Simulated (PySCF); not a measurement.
# What a change does: excited-state calculation on SiF$_{4}$

System: SiF$_{4}$, SMILES F[Si](F)(F)F.
Method of run A: TDDFT PBE/def2-TZVPD, vertical, gas phase, core orbitals frozen in the response (PySCF 2.14.0).

The geometry comes from this level: PBE0-D3(BJ)/def2-TZVP. Text and figures count atoms from 1; the logs count them from 0 in places.

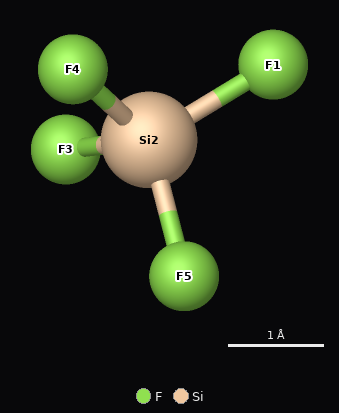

Fig. 1: The structure (ball-and-stick view, seen at a tilt; atoms are numbered from 1 in the order of the input).

### The input, run A
```
{"job": {"kind": "uv", "xc": "PBE", "basis": "def2-TZVPD", "nstates": 3, "ntriplets": 0, "dynamic": true}, "charge": 0, "multiplicity": 1}
F      1.531643    -0.158760     0.262719
Si     0.000375    -0.000336     0.000165
F     -0.314796     1.484240    -0.366317
F     -0.793988    -0.396225     1.284753
F     -0.423584    -0.929209    -1.181280
```

The first line tells a small driver script what to run in PySCF; the rest is the geometry in Å.

Hardware: 4 threads of AMD EPYC (Zen 3), 189 GiB of memory available, shared host.

### Output (run A)
```
coarse grid: 5968 points
cycle   1  E = -688.6353006611  dE =  6.751e-01  |g| = 1.047e+00  |ddm| = 2.169e+00
cycle   2  E = -688.2113762089  dE =  4.239e-01  |g| = 2.026e+00  |ddm| = 1.689e+00
cycle   3  E = -688.7933101697  dE = -5.819e-01  |g| = 2.414e-02  |ddm| = 1.137e+00
cycle   4  E = -688.7933562860  dE = -4.612e-05  |g| = 1.130e-02  |ddm| = 2.743e-02
cycle   5  E = -688.7933719173  dE = -1.563e-05  |g| = 2.426e-03  |ddm| = 6.645e-03
cycle   6  E = -688.7933723979  dE = -4.806e-07  |g| = 1.571e-03  |ddm| = 1.483e-03
final grid: 58344 points
cycle   7  E = -688.8112793386  dE = -6.611e-05  |g| = 2.968e-03  |ddm| = 2.410e-02
cycle   8  E = -688.8112769652  dE =  2.373e-06  |g| = 4.931e-03  |ddm| = 3.338e-03
cycle   9  E = -688.8112803724  dE = -3.407e-06  |g| = 6.653e-04  |ddm| = 2.412e-03
cycle  10  E = -688.8112804301  dE = -5.766e-08  |g| = 1.409e-04  |ddm| = 3.136e-04
cycle  11  E = -688.8112804324  dE = -2.356e-09  |g| = 7.467e-05  |ddm| = 1.337e-04
cycle  12  E = -688.8112804332  dE = -7.362e-10  |g| = 7.294e-06  |ddm| = 3.122e-05
converged SCF energy = -688.8112804332

Static polarisability (au): isotropic 24.354, principal 24.345 24.354 24.363

Singlet excitations
state   eV       nm        f      main configurations
  1   9.5140    130.3   0.00000   H->L 1.00
  2   9.5156    130.3   0.00000   H-1->L 1.00
  3   9.5169    130.3   0.00000   H-2->L 1.00
```

Run B used a changed input.

### The two runs side by side

| quantity | run A | run B |
| --- | --- | --- |
| outcome | converged | converged |
| total energy (hartree) | −688.811280 | −688.838790 |
| HOMO (eV) | −10.66 | −12.82 |
| LUMO (eV) | −1.21 | −0.42 |
| dipole moment (D) | 0.00 | 0.01 |
| lowest excitation (eV) | 9.51 | 10.87 |
| SCF iterations | 12 | 11 |
| basis functions | 203 | 203 |
| wall time (shared host) | 23 s | 32 s |

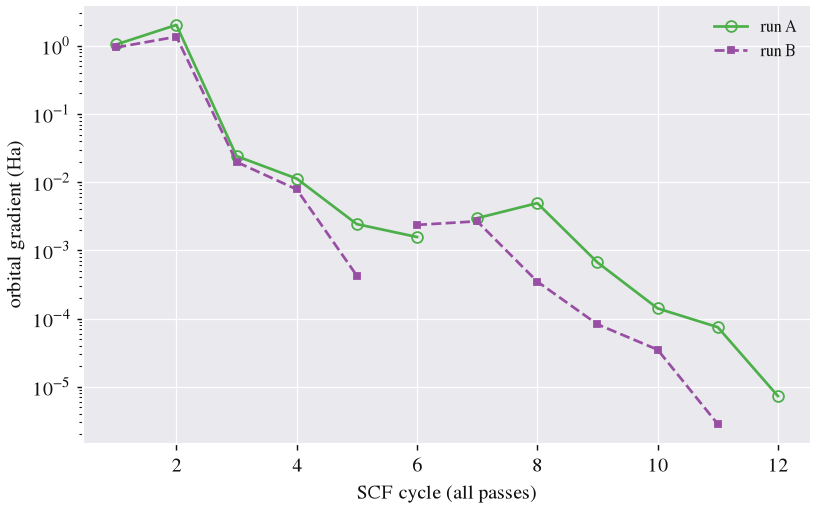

Fig. 2: Convergence of the two runs: orbital gradient against the SCF cycle. A break in a curve parts two SCF passes (coarse and final grid). Run A takes 12 cycles in all, and run B takes 11.

Which change of the input explains these differences?

The change (lines with − go, lines with + come):
```diff
-"xc": "PBE"
+"xc": "PBE0"
```

The total energies belong to different methods, so their difference says nothing on which is more stable or more accurate. The HOMO goes from −10.66 to −12.82 eV. The LUMO goes from −1.21 to −0.42 eV. The lowest excitation goes from 9.51 to 10.87 eV. The functional changes from PBE to PBE0. Exact exchange removes part of the self-interaction error of semilocal functionals, which pushes filled and empty levels apart. The SCF takes 11 iterations against 12. On the same kind of shared host run B took about 1.4 times as long.

### Output (run B)
```
coarse grid: 5968 points
cycle   1  E = -688.6938667041  dE =  6.060e-01  |g| = 9.458e-01  |ddm| = 2.100e+00
cycle   2  E = -688.5696691477  dE =  1.242e-01  |g| = 1.360e+00  |ddm| = 1.247e+00
cycle   3  E = -688.8238910164  dE = -2.542e-01  |g| = 1.981e-02  |ddm| = 7.355e-01
cycle   4  E = -688.8239324301  dE = -4.141e-05  |g| = 7.841e-03  |ddm| = 2.546e-02
cycle   5  E = -688.8239398883  dE = -7.458e-06  |g| = 4.253e-04  |ddm| = 4.815e-03
final grid: 58344 points
cycle   6  E = -688.8387893898  dE = -4.129e-05  |g| = 2.362e-03  |ddm| = 1.807e-02
cycle   7  E = -688.8387890535  dE =  3.363e-07  |g| = 2.670e-03  |ddm| = 2.039e-03
cycle   8  E = -688.8387899844  dE = -9.309e-07  |g| = 3.484e-04  |ddm| = 1.395e-03
cycle   9  E = -688.8387899996  dE = -1.521e-08  |g| = 8.226e-05  |ddm| = 1.492e-04
cycle  10  E = -688.8387900004  dE = -7.703e-10  |g| = 3.493e-05  |ddm| = 5.496e-05
cycle  11  E = -688.8387900005  dE = -1.639e-10  |g| = 2.834e-06  |ddm| = 1.402e-05
converged SCF energy = -688.8387900005

Static polarisability (au): isotropic 22.557, principal 22.549 22.557 22.566

Singlet excitations
state   eV       nm        f      main configurations
  1  10.8717    114.0   0.00000   H->L 0.96
  2  10.8726    114.0   0.00000   H-1->L 0.94
  3  10.8735    114.0   0.00000   H-2->L 0.94
```
